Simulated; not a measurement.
# Band structure of Ga₂SSe bilayer

Ga₂SSe bilayer; a = 3.668 Å in the plane. The plot shows bands taken from an r²SCAN calculation by the program (a plane-wave cutoff of 500 eV and 18 × 18 × 1 k-points). Zero is the top of the valence band.

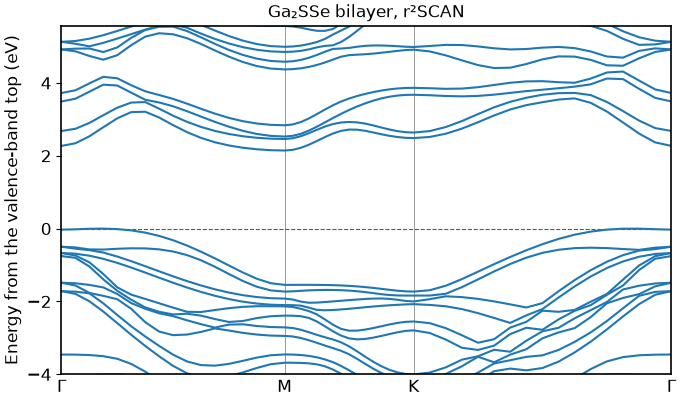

**Where on the path does the valence band peak?** Between Γ and M (about 19 % of the way from Γ). Another maximum, between Γ and K (about 13 % of the way from Γ), lies only 1 meV lower.

**Where does the lowest empty state lie?** At M.

**Is the gap on this path direct, and how large is it?** Indirect, 2.14 eV; the smallest vertical gap is 2.30 eV.

The run leaves out spin–orbit coupling, which splits some of these bands by up to a few tenths of an eV.

Run time: 53 s on 4 threads of AMD EPYC 9R14 (Zen 4), shared host (SCF, bands and DOS, r2SCAN-D4, Ga2SeS, 8 atoms, k-mesh 18×18×1, cutoff 500 eV).
